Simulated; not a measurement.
## Be(10-15) slab (170 atoms): a reference run and its variants

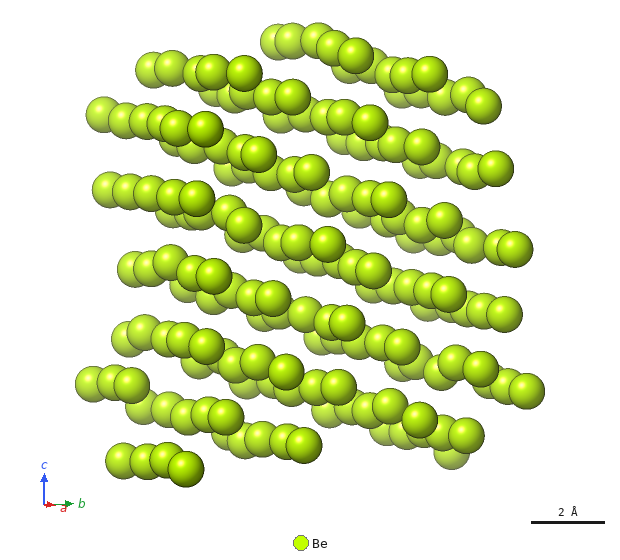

The cell (beryllium green). Some periodic images of atoms are drawn too.

The cell holds 170 atoms: 170 Be. Cell: a = 11.430 Å, b = 10.589 Å, c = 25.345 Å, α = 90.0°, β = 90.0°, γ = 96.2°. It derives from Be (hcp). Hcp Be (a = 2.286 Å, c = 3.584 Å), (10-15) slab of 17 repeat layers, 5 x 1 surface cells, 14 Å of vacuum; every coordinate displaced by a Gaussian of 0.09 Å. Vacuum lies along c.

Geometry: as built.

Reference run: Kohn-Sham DFT, PBE, PAW (set soft_2), plane waves, cutoff 420 eV, k-mesh 2×2×1, fermi-dirac smearing of 0.1 eV.

* r.m.s. force component: 0.798 eV/Å
* spacing of highest filled and lowest empty level: 0.0039 eV
* SCF cycles: 9
* time: 3.5 min on 4 threads of Intel Xeon Platinum 8259CL at 2.50GHz (Skylake/Cascade Lake), shared host

Q: Estimate how much each variant changes the results, and its time and memory.
- accuracy high
- functional r2SCAN (500 eV)
- dispersion D3(BJ)
- functional revPBE

Each row is set against the plane-wave reference (Kohn-Sham DFT, PBE, PAW (set soft_2), plane waves; r.m.s. force component 0.798 eV/Å). Energies are set beside the reference only for runs with its functional, potentials and electron count. Times are for 4 threads of Intel Xeon Platinum 8259CL at 2.50GHz (Skylake/Cascade Lake), shared host. The reference's time includes grids, which some other runs skip.

```
                       run  Δ force, r.m.s. (meV/Å)  share of r.m.s. force (%)  Δ energy (meV/atom)  cycles     time  host memory (GiB)
                 reference                        -                          -                    -       9  3.5 min                7.6
             accuracy high                    0.003                     3.0e-4                    0       9  3.5 min                7.6
functional r2SCAN (500 eV)                     47.7                       5.98                    -       9  6.2 min                7.3
         dispersion D3(BJ)                     40.8                       5.11                    -       9  3.3 min                7.6
         functional revPBE                     31.9                       4.00                    -       9  3.3 min                7.6
```

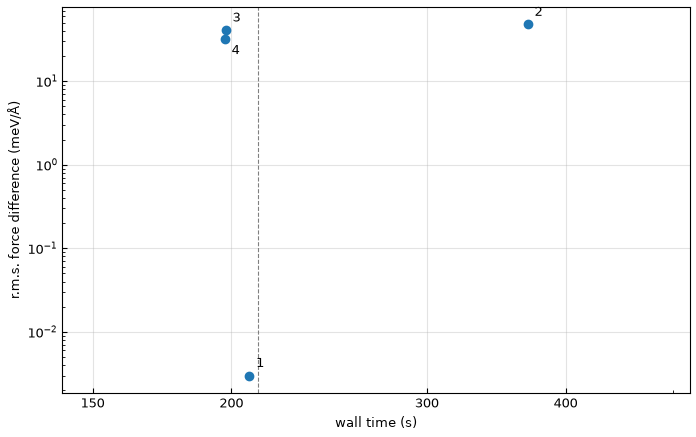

Force difference from the reference against wall time; the dashed line marks the reference's time. Points: 1 accuracy high; 2 functional r2SCAN (500 eV); 3 dispersion D3(BJ); 4 functional revPBE.

Among the changes of functional, dispersion, potentials or spin set against this reference, functional r2SCAN (500 eV) moves the forces most, by 48 meV/Å r.m.s. (6.0 %). The setting accuracy high changes forces by 0.003 meV/Å r.m.s. 

[Logs are printed without paths, hosts, clocks, repeated set-up lines and the standing remarks that a program may print on its own settings, such as how far it seeks lower states.]

[Hosts, paths, dates, database ids (printed as entryN), source tags and the programs' standing remarks are cut or masked in the printed files.]
